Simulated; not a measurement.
# Geometry relaxation of ThSO

System: ThSO (6 atoms in the cell).
Method: DFT PBEsol, scalar-relativistic, plane waves, PAW, no spin polarisation.

It belongs to a series of runs on one base structure; here: volume 17.288 Å³/atom.

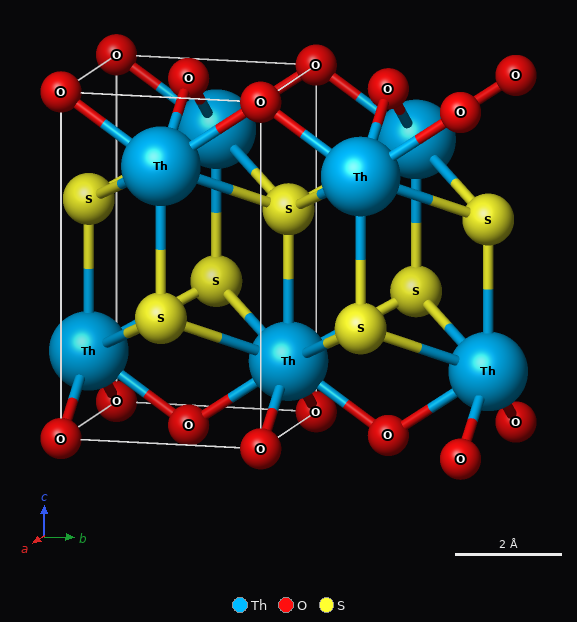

The structure as given in the input (ball-and-stick view of the cell of the calculation, repeated 1 × 2 × 1, seen slightly off an axis).

## Summary

| quantity | value |
| --- | --- |
| outcome | converged |
| space group (tolerance 0.01 Å) | P4/nmm (129) |
| electrons treated | 48 |
| free energy | −29017.2913 eV |
| Fermi energy | 13.067 eV |
| gap on the k-point mesh | 0.91 eV |
| pressure | 0.04 GPa |
| final volume | 103.73 Å³ |
| largest force (length of the vector) at the end | 0.001 eV/Å |
| final cell | a = 3.936 Å, b = 3.936 Å, c = 6.695 Å, α = 90.00°, β = 90.00°, γ = 90.00° |
| hardware | 4 threads of Arm Neoverse V1, 24 GiB of memory available, shared host |
| wall time | 8.1 s (CPU time 30 s) |
| peak memory | 0.48 GiB |

Spin–orbit coupling is left out, which matters for Th.

## Input
```yaml
crystal:
  lattice:
    - [3.93541078, 0.0, 0.0]
    - [0.0, 3.93541078, 0.0]
    - [0.0, 0.0, 6.6974600189]
  atoms:
    - { symbol: Th, position: [0.5, 0.0, 0.1996010793] }
    - { symbol: Th, position: [0.0, 0.5, 0.8003989207] }
    - { symbol: O, position: [0.0, 0.0, 0.0] }
    - { symbol: O, position: [0.5, 0.5, 0.0] }
    - { symbol: S, position: [0.5, 0.0, 0.6377587284] }
    - { symbol: S, position: [0.0, 0.5, 0.3622412716] }
basis:
  ecutwfc: 420
  ecutrho_ratio: 4
kpoints:
  mp_grid: { grid: [6, 6, 4] }
hamiltonian:
  xc: pbesol
scf:
  occupations: { method: gaussian, width: 0.05 }
output:
  forces: true
  stress: true
  eigenvalues: true
relax:
  f_tol: 0.01
  max_steps: 40
  cell: { stress_tol: 0.1, fix: [volume] }
```

Command:
```bash
dft run input.yaml --threads 4 --pin off --max-ram 8192MiB --backend cpu --events-out ev --progress --plain --runs-dir out
```

## What the program printed
```
Engine: dft, aarch64-unknown-linux-gnu
Pseudopotentials: kind: paw
Pseudopotential: Th, paw, valence charge 12, recommended cutoff 420 eV (normal), Th.paw
Pseudopotential: O, paw, valence charge 6, recommended cutoff 420 eV (normal), O.paw
Pseudopotential: S, paw, valence charge 6, recommended cutoff 420 eV (normal), S.paw
Functional definition: PBEsol
  exchange = pbesol_x
  correlation = pbesol_c
Crystal: 6 atoms, lattice volume = 103.727 Å³
Basis set: ecut = 420 eV, 2063 PW (Γ), exchange–correlation on 54×54×90 points (8 copies of the dense FFT grid, shifted against one another)
Bands: 30, of which v1, the nominal top of the filled ones, is band 24 counted from 1 (23 counted from 0)
Symmetry: 16 space group operations
Space group: P4/nmm (ITA 129), of the structure as read, at distance tolerance 4.7e-5 Å
k-points: 30 of 144
Non-local potential: Th, projectors of the file, l = 0: 3, l = 1: 2, l = 2: 2, l = 3: 3
Non-local potential: O, projectors of the file, l = 0: 2, l = 1: 2, l = 2: 1
Non-local potential: S, projectors of the file, l = 0: 2, l = 1: 2, l = 2: 2
PAW form: soft (Blöchl's): semilocal exchange-correlation on the pseudo side does not see the compensation charge
PAW frozen core: Th, regenerated for the run's functional, and the local potential with it (the file was generated under x = pbe(κ = 0.804, μ = 0.2195149727645171), c = pbe(β = 0.06672455060314922))
PAW frozen core: O, regenerated for the run's functional, and the local potential with it (the file was generated under x = pbe(κ = 0.804, μ = 0.2195149727645171), c = pbe(β = 0.06672455060314922))
PAW frozen core: S, regenerated for the run's functional, and the local potential with it (the file was generated under x = pbe(κ = 0.804, μ = 0.2195149727645171), c = pbe(β = 0.06672455060314922))
PAW one-centre angular grid: Th, 590 points (default); XC on 64 Gauss nodes
PAW one-centre angular grid: O, 110 points (default); XC on 64 Gauss nodes
PAW one-centre angular grid: S, 110 points (default); XC on 64 Gauss nodes
Initial density: superposition of atomic densities (neutral atoms: chi_scale 0, normalization atom), corrected by the library's trained network
Initial wavefunctions: pseudopotential atomic-orbital guess
Functional: x = pbesol(κ = 0.804, μ = 0.12345679012345678), c = pbesol(β = 0.046)
SCF iter   1: F=—  HF=-29017.312907 eV  |F-HF|=—  |Δ(HF+E_count)|=         —  Δρ=1.18e-2  dr2=1.27e-1  ethr=1.77e-3  ⟨swp⟩=5.6  Hψ=4039  notcnv=0
preconditioner: auto → Resta (q_TF=auto, 2.399 Å⁻¹)  ε∞=5.2  [insulator: Δε(μ)=0.801 eV  Ē_g=11.840 eV  σ=0.050 eV  W_gap=1.00  n_scr=20 (ndim 8)  ℏωp=24.2 eV  f_vac=0.000  D(μ)=0.00/eV (n_scr^D=0)  ε∞_Penn≈5.2]
SCF iter   2: F=—  HF=-29017.290990 eV  |F-HF|=—  |Δ(HF+E_count)|=   2.19e-2  Δρ=4.19e-3  dr2=1.39e-2  ethr=2.64e-4  ⟨swp⟩=3.1  Hψ=2042  notcnv=0  defer=46
SCF iter   3: F=—  HF=-29017.289962 eV  |F-HF|=—  |Δ(HF+E_count)|=   1.03e-3  Δρ=1.90e-3  dr2=2.12e-3  ethr=2.90e-5  ⟨swp⟩=2.0  Hψ=1261  notcnv=0  defer=46
SCF iter   4: F=—  HF=-29017.290569 eV  |F-HF|=—  |Δ(HF+E_count)|=   6.08e-4  Δρ=6.27e-4  dr2=2.71e-4  ethr=4.41e-6  ⟨swp⟩=2.1  Hψ=1577  notcnv=0  defer=46
SCF iter   5: F=—  HF=-29017.290659 eV  |F-HF|=—  |Δ(HF+E_count)|=   8.92e-5  Δρ=9.64e-5  dr2=8.19e-6  ethr=5.65e-7  ⟨swp⟩=2.0  Hψ=1274  notcnv=0  defer=46
SCF iter   6: F=—  HF=-29017.290600 eV  |F-HF|=—  |Δ(HF+E_count)|=   5.88e-5  Δρ=1.17e-5  dr2=1.54e-7  ethr=1.71e-8  ⟨swp⟩=2.5  Hψ=1572  notcnv=0  defer=46
SCF iter   7: F=-29017.290600 eV  HF=-29017.290600 eV  |F-HF|=1.17e-9  |Δ(HF+E_count)|=   7.74e-8  Δρ=2.02e-6  dr2=4.92e-9  ethr=2.08e-10  ⟨swp⟩=11.2  Hψ=4258  notcnv=0
SCF 1 converged in 7 iterations: F = -29017.290600 eV  dr2 = 4.92e-9
  greatest PAW one-centre occupation: 0.980 electrons in one spin orbital (limit 2), on the Th atom at site 1 (counted from 0), in its partial waves of l = 0
relax step   1: F+E_penalty+E_count = -29017.29059991 eV  Δ(F+E_penalty+E_count) = +0.000e0 eV  max|allowed force component| = 1.261e-1 eV/Å  Δτ_max = 0.0000 Å  P = +0.182 GPa  Ω = 103.727 Å³  fix = [volume]  reactions: volume +0.182 GPa  (7 SCF iters, dr2 threshold 1.00e-7 eV, accepted)
Initial density: handed on by an earlier stage of this run
Initial wavefunctions: those handed on with the density
iter 1 solved again at ethr=5.69e-6 eV; its pass at ethr=3.10e-3 eV (dr2=2.73e-3 eV) is discarded
SCF iter   1: F=—  HF=-29017.287540 eV  |F-HF|=—  |Δ(HF+E_count)|=         —  Δρ=1.75e-3  dr2=2.81e-3  ethr=5.69e-6  ⟨swp⟩=2.4  Hψ=5242  notcnv=0
preconditioner: auto → Resta (q_TF=auto, 2.399 Å⁻¹)  ε∞=5.1  [insulator: Δε(μ)=0.860 eV  Ē_g=11.909 eV  σ=0.050 eV  W_gap=1.00  n_scr=20 (ndim 8)  ℏωp=24.2 eV  f_vac=0.000  D(μ)=0.00/eV (n_scr^D=0)  ε∞_Penn≈5.1]
SCF iter   2: F=—  HF=-29017.287051 eV  |F-HF|=—  |Δ(HF+E_count)|=   4.89e-4  Δρ=7.50e-4  dr2=3.25e-4  ethr=5.69e-6  ⟨swp⟩=2.0  Hψ=1269  notcnv=0
SCF iter   3: F=—  HF=-29017.286973 eV  |F-HF|=—  |Δ(HF+E_count)|=   7.86e-5  Δρ=3.78e-4  dr2=7.55e-5  ethr=6.77e-7  ⟨swp⟩=2.1  Hψ=1357  notcnv=0
SCF iter   4: F=—  HF=-29017.286967 eV  |F-HF|=—  |Δ(HF+E_count)|=   5.05e-6  Δρ=7.99e-5  dr2=5.46e-6  ethr=1.57e-7  ⟨swp⟩=2.3  Hψ=1407  notcnv=0
SCF iter   5: F=-29017.286968 eV  HF=-29017.286968 eV  |F-HF|=9.76e-8  |Δ(HF+E_count)|=   5.24e-7  Δρ=1.50e-5  dr2=3.81e-7  ethr=1.25e-9  ⟨swp⟩=6.6  Hψ=4895  notcnv=0
SCF 2 converged in 5 iterations: F = -29017.286968 eV  dr2 = 3.81e-7
relax step   2: F+E_penalty+E_count = -29017.28696791 eV  Δ(F+E_penalty+E_count) = +3.632e-3 eV  max|allowed force component| = 3.008e-1 eV/Å  Δτ_max = 0.0166 Å  P = -0.276 GPa  Ω = 103.727 Å³  energy of the carried Pulay correction = +4.940e-15 eV  fix = [volume]  (5 SCF iters, dr2 threshold 6.00e-7 eV, rejected (line search))
iter 1 solved again at ethr=2.68e-6 eV; its pass at ethr=3.10e-3 eV (dr2=1.29e-3 eV) is discarded
SCF iter   1: F=—  HF=-29017.291612 eV  |F-HF|=—  |Δ(HF+E_count)|=         —  Δρ=1.23e-3  dr2=1.35e-3  ethr=2.68e-6  ⟨swp⟩=2.6  Hψ=5299  notcnv=0
preconditioner: auto → Resta (q_TF=auto, 2.399 Å⁻¹)  ε∞=5.1  [insulator: Δε(μ)=0.905 eV  Ē_g=11.928 eV  σ=0.050 eV  W_gap=1.00  n_scr=20 (ndim 8)  ℏωp=24.2 eV  f_vac=0.000  D(μ)=0.00/eV (n_scr^D=0)  ε∞_Penn≈5.1]
SCF iter   2: F=—  HF=-29017.291376 eV  |F-HF|=—  |Δ(HF+E_count)|=   2.36e-4  Δρ=5.26e-4  dr2=1.53e-4  ethr=2.68e-6  ⟨swp⟩=2.0  Hψ=1272  notcnv=0
SCF iter   3: F=—  HF=-29017.291353 eV  |F-HF|=—  |Δ(HF+E_count)|=   2.27e-5  Δρ=2.63e-4  dr2=3.49e-5  ethr=3.18e-7  ⟨swp⟩=2.2  Hψ=1375  notcnv=0
SCF iter   4: F=—  HF=-29017.291296 eV  |F-HF|=—  |Δ(HF+E_count)|=   5.72e-5  Δρ=5.49e-5  dr2=2.42e-6  ethr=7.28e-8  ⟨swp⟩=2.4  Hψ=1462  notcnv=0
SCF iter   5: F=—  HF=-29017.291297 eV  |F-HF|=—  |Δ(HF+E_count)|=   1.00e-6  Δρ=1.01e-5  dr2=1.69e-7  ethr=5.04e-9  ⟨swp⟩=2.6  Hψ=1476  notcnv=0
SCF iter   6: F=—  HF=-29017.291297 eV  |F-HF|=—  |Δ(HF+E_count)|=   1.34e-8  Δρ=2.32e-6  dr2=7.48e-9  ethr=3.53e-10  ⟨swp⟩=2.9  Hψ=1560  notcnv=0
SCF iter   7: F=-29017.291297 eV  HF=-29017.291297 eV  |F-HF|=3.27e-11  |Δ(HF+E_count)|=  6.40e-10  Δρ=3.80e-7  dr2=1.25e-10  ethr=1.00e-12  ⟨swp⟩=5.5  Hψ=4618  notcnv=0
SCF 3 converged in 7 iterations: F = -29017.291297 eV  dr2 = 1.25e-10
relax step   3: F+E_penalty+E_count = -29017.29129708 eV  Δ(F+E_penalty+E_count) = -6.972e-4 eV  max|allowed force component| = 1.498e-3 eV/Å  Δτ_max = 0.0049 Å  P = +0.039 GPa  Ω = 103.727 Å³  energy of the carried Pulay correction = +4.940e-16 eV  fix = [volume]  reactions: volume +0.039 GPa  (7 SCF iters, accepted)
Initial wavefunctions: pseudopotential atomic-orbital guess (no wavefunctions were taken with the density)
iter 1 solved again at ethr=1.51e-8 eV; its pass at ethr=3.10e-3 eV (dr2=7.24e-6 eV) is discarded
SCF iter   1: F=—  HF=-29017.291358 eV  |F-HF|=—  |Δ(HF+E_count)|=         —  Δρ=4.04e-6  dr2=2.37e-9  ethr=1.51e-8  ⟨swp⟩=5.1  Hψ=7384  notcnv=0
preconditioner: auto → Resta (q_TF=auto, 2.399 Å⁻¹)  ε∞=5.1  [insulator: Δε(μ)=0.906 eV  Ē_g=11.928 eV  σ=0.050 eV  W_gap=1.00  n_scr=20 (ndim 8)  ℏωp=24.2 eV  f_vac=0.000  D(μ)=0.00/eV (n_scr^D=0)  ε∞_Penn≈5.1]
SCF iter   2: F=—  HF=-29017.291303 eV  |F-HF|=—  |Δ(HF+E_count)|=   5.50e-5  Δρ=1.70e-6  dr2=4.50e-10  ethr=4.94e-12  ⟨swp⟩=3.2  Hψ=2333  notcnv=0
SCF iter   3: F=-29017.291303 eV  HF=-29017.291303 eV  |F-HF|=1.24e-10  |Δ(HF+E_count)|=   1.29e-9  Δρ=5.96e-7  dr2=8.11e-11  ethr=1.00e-12  ⟨swp⟩=6.8  Hψ=3439  notcnv=0
SCF 4 converged in 3 iterations: F = -29017.291303 eV  dr2 = 8.11e-11
relax step   4: F+E_penalty+E_count = -29017.29130260 eV  Δ(F+E_penalty+E_count) = -5.523e-6 eV  max|allowed force component| = 1.499e-3 eV/Å  Δτ_max = 0.0000 Å  P = +0.039 GPa  Ω = 103.727 Å³  fix = [volume]  reactions: volume +0.039 GPa  stress off target by 7.49e-3 GPa on what of the cell is left free  SCF on the basis re-selected at this cell (its energy is not comparable with the rows above)  (3 SCF iters)
```

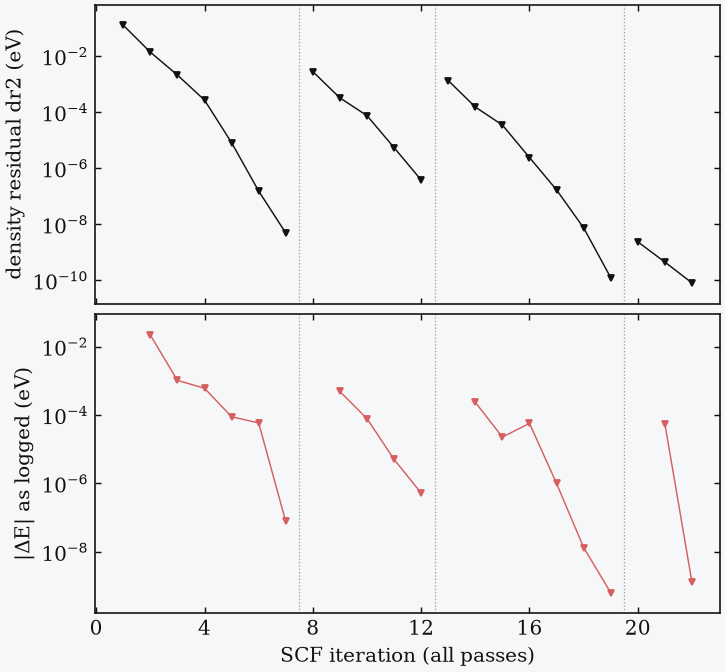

Convergence of the self-consistent field: density residual dr2 and size of the energy change against the SCF iteration. The dotted lines part the SCF passes of the relaxation: geometry steps, rejected trials and re-solves on a re-selected basis. The passes take 7, 5, 7 and 3 iterations.

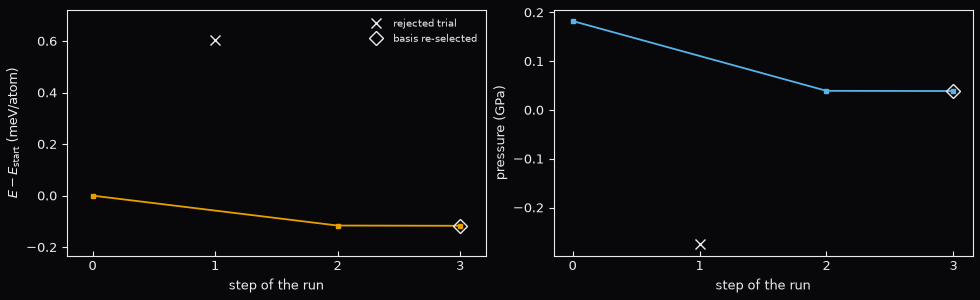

Progress of the relaxation, step by step (the first geometry is step 0 here and step 1 in the log). The largest moves relative to the cell, 0.005 Å, are those of Th1 and Th2. By element the largest moves are Th 0.005 Å, S 0.003 Å. O stays in place. The space group stays P4/nmm (No. 129). Over 2 geometry steps the energy falls by 0.1 meV per atom. The largest force component goes from 0.13 to 0.0015 eV/Å. The pressure goes from 0.18 to 0.04 GPa. The line search rejected the trial step at point 1 (counted from 0) and went back. A last SCF at the same geometry on a re-selected plane-wave basis shifts the energy by next to nothing (0.0 meV per atom). (Atoms are counted from 1 in the order of the input.)

```
basis re-selected at this cell: Δ(F+E_penalty+E_count) = -5.523e-6 eV, ΔP = -0.000 GPa vs the last step (what re-selecting the basis moved, of the pressure what is left beyond the Pulay correction that the steps carried, after the strain that the cell walked since its last selection, with what the two solves' SCF thresholds leave and, on support functions, any second-order correction that the steps lacked; it is no measure of the basis error at this ecutwfc). This SCF's stress stands 7.49e-3 GPa from its target on what of the cell is left free (relax.cell.stress_tol is 1.00e-1 GPa) and its largest allowed force component is 1.50e-3 eV/Å (relax.f_tol is 1.00e-2 eV/Å): within both
SCF converged after 3 iterations
Free energy (F): -29017.291303 eV
Harris-Foulkes:  -29017.291303 eV  (|F-HF|=1.24e-10)
Internal energy: -29017.291303 eV  (E = F + TS)
E sigma→0 (E₀):  -29017.291303 eV
Fermi energy:    13.067352 eV
--- Per-component energies (eV) ---
  E_band       = 67.191447
  E_kinetic    = 1024.048342
  E_local      = -1699.070470  (includes V_loc(G=0)·N_el)
  E_nonlocal   = 471.818508
  E_hartree    = 586.006638
  E_xc         = -1116.574873
  E_vxc        = -725.787493  (∫ρ·V_xc dr)
  E_paw        = -25220.015177  (= ΣΔE_a)
  E_vpaw       = -175.835440  (= ΣTr[D̂ρ^β])
  E_aug_tail   = 0.004858  (compensation charges beyond the density's cutoff)
  E_ewald      = -3063.978260
  E_core_change = 0.469132  (= ΣΔE_core)
  E_smearing   = -0.000000  (= −TS)
  E_closure    = 0.000000  (closes the sum)
  Σ components = -29017.291303   (vs F -29017.291303, Δ=0.00e0)
--- Forces (eV/Å), atoms counted from 1 ---
  atom   1  Th     0.00000000     0.00000000    -0.00059428
  atom   2  Th     0.00000000     0.00000000     0.00059428
  atom   3  O      0.00000000     0.00000000    -0.00000000
  atom   4  O      0.00000000     0.00000000     0.00000000
  atom   5  S      0.00000000     0.00000000    -0.00149876
  atom   6  S      0.00000000     0.00000000     0.00149876
  max |Σ_I F_I| component: 8.33e-17 eV/Å
--- Stress (GPa, compression-positive) ---
        0.042510       0.000000       0.000000
        0.000000       0.042510       0.000000
        0.000000       0.000000       0.031278
  P = ⅓ Tr σ = 0.0388 GPa (0.388 kbar)
--- Band table (eV; the first three rows and the last of 30) ---
  k-point 0: bands = ["-25.7921", "-25.6923", "-7.3478", "-5.2915", "-3.9176", "-3.9176", "-3.5287", "-3.4496", "-3.4496", "-2.3876", "1.3119", "1.3515", "7.6829", "7.6879", "7.8665", "7.8665", "9.3379", "9.3379", "9.5338", "10.6746", "10.6746", "12.6029", "12.6135", "12.6135", "13.5192", "15.0299", "15.6687", "15.8793", "15.8793", "16.0737"]
  k-point 1: bands = ["-25.7904", "-25.6939", "-7.3334", "-5.2914", "-3.9066", "-3.9066", "-3.7582", "-3.4627", "-3.4627", "-2.0562", "1.0701", "1.4991", "7.4021", "7.6773", "7.9237", "7.9237", "9.1858", "9.1858", "9.9531", "10.9363", "10.9363", "12.0628", "12.3867", "12.3867", "13.7376", "14.8148", "15.6892", "15.9517", "15.9517", "15.9951"]
  k-point 2: bands = ["-25.7887", "-25.6957", "-7.3187", "-5.2914", "-3.9271", "-3.8948", "-3.8948", "-3.4764", "-3.4764", "-1.7688", "0.8891", "1.5714", "7.1632", "7.6669", "7.9905", "7.9905", "9.0431", "9.0431", "10.5837", "11.2830", "11.2830", "11.3176", "12.0552", "12.0552", "14.2114", "14.3415", "15.7188", "15.9471", "15.9837", "16.0509"]
  k-point 29: bands = ["-25.6749", "-25.6749", "-7.3803", "-7.3803", "-4.1282", "-4.1282", "-3.9701", "-3.9701", "-1.6147", "-1.6147", "1.2826", "1.2826", "7.2232", "7.2232", "8.7887", "8.7887", "9.5690", "9.5690", "9.8753", "9.8753", "11.5166", "11.5166", "11.6277", "11.6277", "15.7307", "15.7307", "15.8113", "15.8113", "15.9612", "15.9612"]
--- Relaxed structure (3 steps of the walk, 2 accepted, 1 SCFs on fresh bases) ---
  F+E_penalty+E_count = -29017.29130260 eV   max|allowed force component| = 1.499e-3 eV/Å   (the final SCF, on the basis selected at the relaxed cell)
  cell:  # Å, volume = 103.7266 Å³
    - [3.9362145272036564, 0.0, 0.0]
    - [0.0, 3.9362145272036564, 0.0]
    - [0.0, 0.0, 6.694725150090016]
  atoms:
    - { symbol: Th, position: [0.5, 0.0, 0.20033510178743394] }
    - { symbol: Th, position: [5.097757610460605e-37, 0.5, 0.7996648982125659] }
    - { symbol: O, position: [5.097757610460605e-37, 0.0, -8.051714872603224e-34] }
    - { symbol: O, position: [0.5, 0.5, 1.1502449818004606e-34] }
    - { symbol: S, position: [0.5, 0.0, 0.6381866459454582] }
    - { symbol: S, position: [-1.0195515220921212e-36, 0.5, 0.3618133540545419] }
```

## Trajectory as extended XYZ (Å, eV, eV/Å), 4 frames, from step=1 to step=4
```
6
Lattice="3.9354 0.0000 0.0000 0.0000 3.9354 0.0000 0.0000 0.0000 6.6975" Properties=species:S:1:pos:R:3:forces:R:3 step=1 energy=-29017.29060 pressure_GPa=0.18
Th    1.9677    0.0000    1.3368    0.0000   0.0000   0.1261
Th    0.0000    1.9677    5.3606    0.0000   0.0000  -0.1261
O     0.0000    0.0000    0.0000    0.0000   0.0000   0.0000
O     1.9677    1.9677    0.0000    0.0000   0.0000   0.0000
S     1.9677    0.0000    4.2714    0.0000   0.0000   0.0287
S     0.0000    1.9677    2.4261    0.0000   0.0000  -0.0287
6
Lattice="3.9369 0.0000 0.0000 0.0000 3.9369 0.0000 0.0000 0.0000 6.6925" Properties=species:S:1:pos:R:3:forces:R:3 step=2 energy=-29017.28697 pressure_GPa=-0.28 accepted=F
Th    1.9684    0.0000    1.3524    0.0000   0.0000  -0.3008
Th    0.0000    1.9684    5.3401    0.0000   0.0000   0.3008
O     0.0000    0.0000    0.0000    0.0000   0.0000   0.0000
O     1.9684    1.9684    0.0000    0.0000   0.0000   0.0000
S     1.9684    0.0000    4.2799    0.0000   0.0000  -0.0927
S     0.0000    1.9684    2.4126    0.0000   0.0000   0.0927
6
Lattice="3.9362 0.0000 0.0000 0.0000 3.9362 0.0000 0.0000 0.0000 6.6947" Properties=species:S:1:pos:R:3:forces:R:3 step=3 energy=-29017.29130 pressure_GPa=0.04
Th    1.9681    0.0000    1.3412    0.0000   0.0000  -0.0006
Th    0.0000    1.9681    5.3535    0.0000   0.0000   0.0006
O     0.0000    0.0000    0.0000    0.0000   0.0000   0.0000
O     1.9681    1.9681    0.0000    0.0000   0.0000   0.0000
S     1.9681    0.0000    4.2725    0.0000   0.0000  -0.0015
S     0.0000    1.9681    2.4222    0.0000   0.0000   0.0015
6
Lattice="3.9362 0.0000 0.0000 0.0000 3.9362 0.0000 0.0000 0.0000 6.6947" Properties=species:S:1:pos:R:3:forces:R:3 step=4 energy=-29017.29130 pressure_GPa=0.04
Th    1.9681    0.0000    1.3412    0.0000   0.0000  -0.0006
Th    0.0000    1.9681    5.3535    0.0000   0.0000   0.0006
O     0.0000    0.0000    0.0000    0.0000   0.0000   0.0000
O     1.9681    1.9681    0.0000    0.0000   0.0000   0.0000
S     1.9681    0.0000    4.2725    0.0000   0.0000  -0.0015
S     0.0000    1.9681    2.4222    0.0000   0.0000   0.0015
```

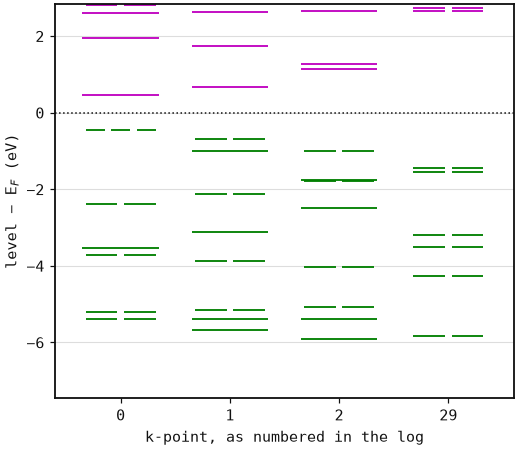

Kohn–Sham levels near the Fermi level (dotted) at the few k-points that the log prints; levels within 0.02 eV of each other stand side by side. Among these points the highest filled and lowest empty levels are 0.91 eV apart, which is the gap on the mesh.
